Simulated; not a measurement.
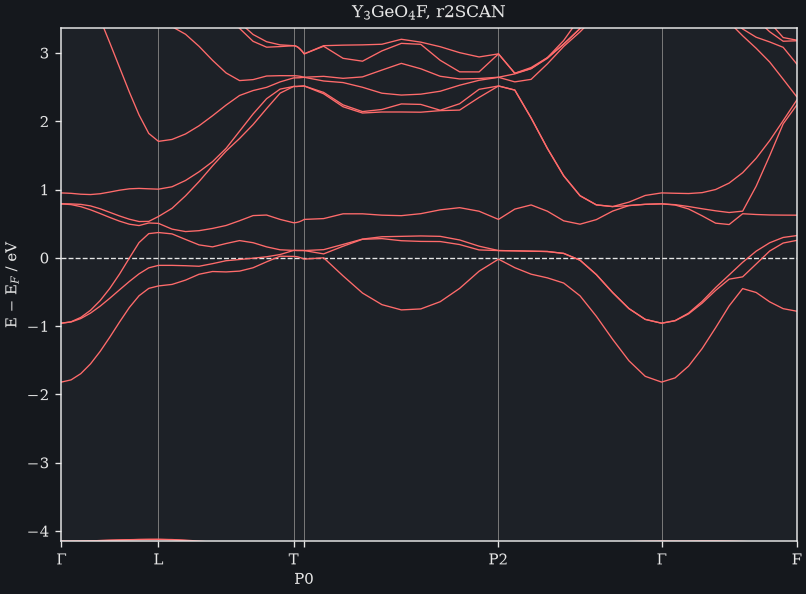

The picture comes from a calculation with the program.

Band structure. Energies are counted from the Fermi level. The path runs straight from each named point to the next.

Which Bravais lattice do the labels of the path belong to?

A rhombohedral lattice: the path Γ–L–T–P0–P2–Γ–F runs through the special points of its Brillouin zone.

Input of the run:

```
crystal:
  lattice:
    - [4.967992, 0.0, 0.0]
    - [-0.156052, 4.965542, 0.0]
    - [-0.156052, -0.161034, 4.962928]
  atoms:
    - { symbol: "Y", position: [0.5, 0.5, 0.0] }
    - { symbol: "Y", position: [0.0, 0.5, 0.5] }
    - { symbol: "Y", position: [0.5, 0.0, 0.5] }
    - { symbol: Ge, position: [0.496, 0.496, 0.496] }
    - { symbol: O, position: [0.315, 0.315, 0.315] }
    - { symbol: O, position: [0.671, 0.671, 0.325] }
    - { symbol: O, position: [0.325, 0.671, 0.671] }
    - { symbol: O, position: [0.671, 0.325, 0.671] }
    - { symbol: F, position: [0.0, 0.0, 0.0] }
  symmetry: { tolerance: 0.0003 }
kpoints:
  mp_grid: { grid: [7, 7, 7], shift: [0, 0, 0] }
  band_path:
    path:
      - [0.0, 0.0, 0.0]
      - [0.5, 0.0, 0.0]
      - [0.5, -0.5, 0.5]
      - [0.4695451, -0.5304549, 0.4695451]
      - [0.4695451, 0.4695451, 0.4695451]
      - [0.0, 0.0, 0.0]
      - [0.5, -0.5, 0.0]
    npoints: 10
magnetization:
  spin_polarized: false
scf:
  occupations: { method: fermi_dirac }
  lower_state_search: "off"
  max_iter: 200
hamiltonian:
  pseudopotentials: { kind: paw }
  xc: r2scan
basis:
  ecutwfc: 500
  fft_grid_basis: typed
output:
  forces: true
  stress: true
  eigenvalues: true
  populations: true
  elf: true
  write_potential: true
  volumetric_format: npy
  dos:
    e_range: [-12, 8]
    de: 0.05
    projected: { site_lists: { F: [F], Ge: [Ge], O: [O], "Y": ["Y"] } }
checkpoint:
  read: saved_state
```

Metal, semiconductor or insulator?

A metal: bands cross the Fermi level along this path.

The structure was built from a prototype or by substitution, so it need not be a known phase. The atoms aren't at rest in this cell (largest force 12.8 eV/Å), so the relaxed material can differ. The cell is at 101 GPa in this functional.

Time and hardware: the run behind this (9 atoms in its input) took 56 s of wall time on one thread (processor not recorded). The program was a development build.
